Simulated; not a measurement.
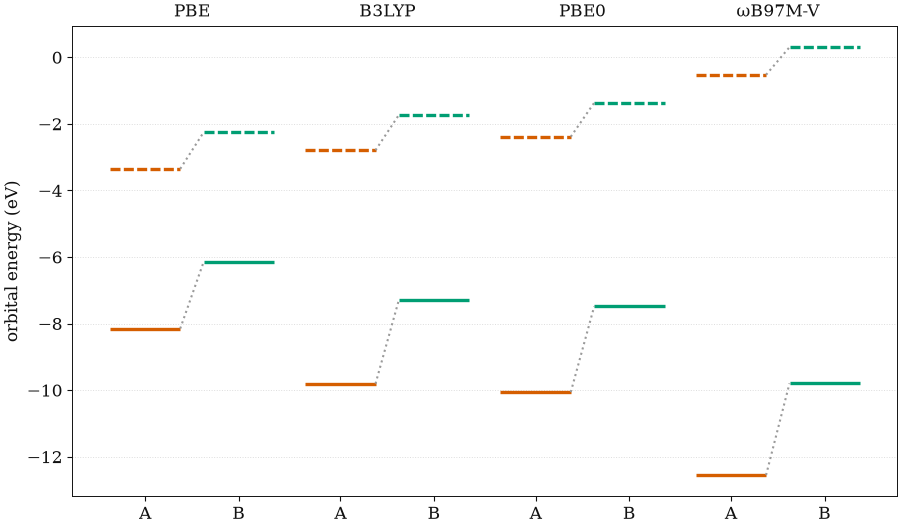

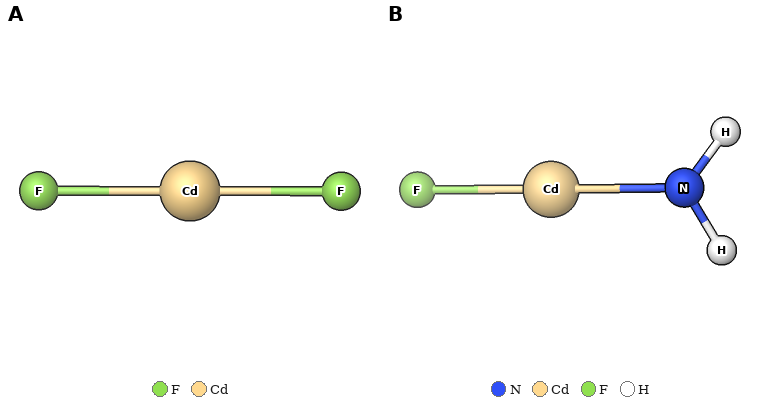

One change: A, CdF₂ (SMILES [F][Cd][F]), becomes B, CdNH₂F (SMILES [NH2][Cd][F]). F on Cd is replaced by NH₂. HOMO (solid) and LUMO (dashed) computed in def2-TZVPP at PBE0-D4/def2-TZVP geometries, both minima by their frequencies, gas phase. Empty levels above zero depend strongly on the basis.

### What does the change do to HOMO and LUMO?

PBE: the HOMO rises by 2.01 eV, the LUMO rises by 1.10 eV, and the separation goes from 4.80 to 3.89 eV. B3LYP: the HOMO rises by 2.53 eV, the LUMO rises by 1.06 eV, and the separation goes from 7.01 to 5.55 eV. PBE0: the HOMO rises by 2.58 eV, the LUMO rises by 1.02 eV, and the separation goes from 7.67 to 6.12 eV. ωB97M-V: the HOMO rises by 2.75 eV, the LUMO rises by 0.83 eV, and the separation goes from 12.03 to 10.10 eV.

### Do the functionals agree on the effect?

They agree on the direction for both levels; the HOMO shift lies between 2.01 and 2.75 eV and the LUMO shift between 0.83 and 1.10 eV, while the separations themselves differ by up to 7.2 eV between functionals.

Note: core potentials past krypton.
